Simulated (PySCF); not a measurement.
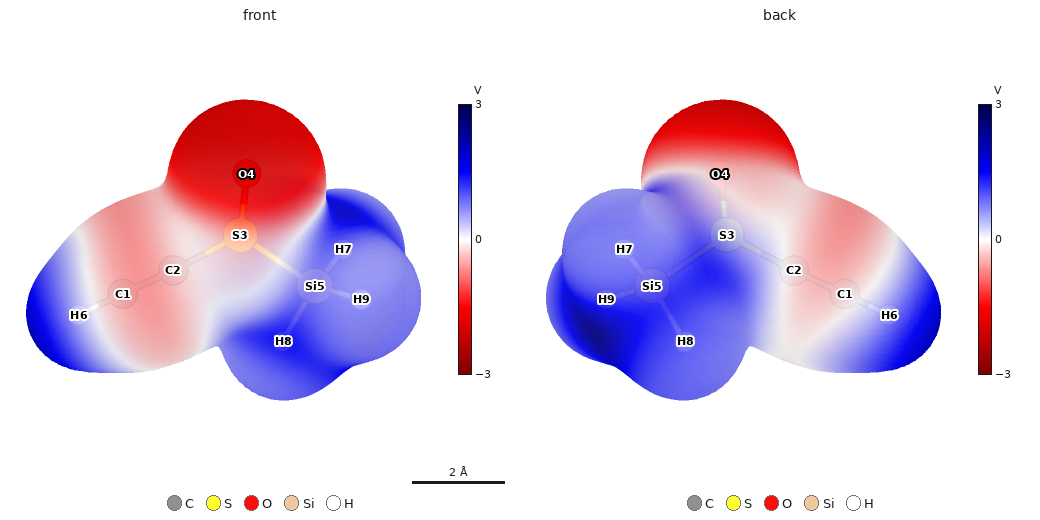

Figure 1: C2H4OSSi. The molecular electrostatic potential painted on the density surface at 0.002 e/bohr³, seen from the front and from behind; red is negative and blue positive.

Geometry: PBE0-D3(BJ)/def2-SVP; a saddle point, not a minimum.

All numbers below come from PBE0/pcSseg-1, SCF density, gas phase, non-relativistic in PySCF 2.14.0.

Input file:

```
{"job": {"kind": "nmr", "xc": "PBE0", "basis": "pcSseg-1", "pop": false}, "charge": 0, "multiplicity": 1}
C     -2.610669    -0.072152    -0.157955
C     -1.466518     0.292356     0.051560
S      0.058991     0.879053     0.371657
O      0.292432     2.251605     0.964596
Si     1.616268    -0.518899    -0.140947
H     -3.614540    -0.405532    -0.346884
H      2.495790     0.078827    -1.181172
H      0.819303    -1.670108    -0.638561
H      2.408941    -0.835149     1.077705
```

Launched as:

```sh
OMP_NUM_THREADS=1 python ens_run.py task.json out
```

**Which sites attract a positive test charge, and which a negative one?**

A positive charge is drawn to the negative regions and a negative charge to the positive ones. The most negative region (about −2.0 V) lies over O4, the most positive (about +2.4 V) over Si5. O4 is a likely acceptor of a hydrogen bond.

**How polar is the molecule by this calculation?**

Its dipole moment is 4.63 D.

Cost: the PBE0/pcSseg-1 NMR shielding run behind this (9 atoms in its input) needed 31 s of wall time on one thread of AMD EPYC 7571, with a peak memory of 0.62 GiB. The host was shared with other jobs.
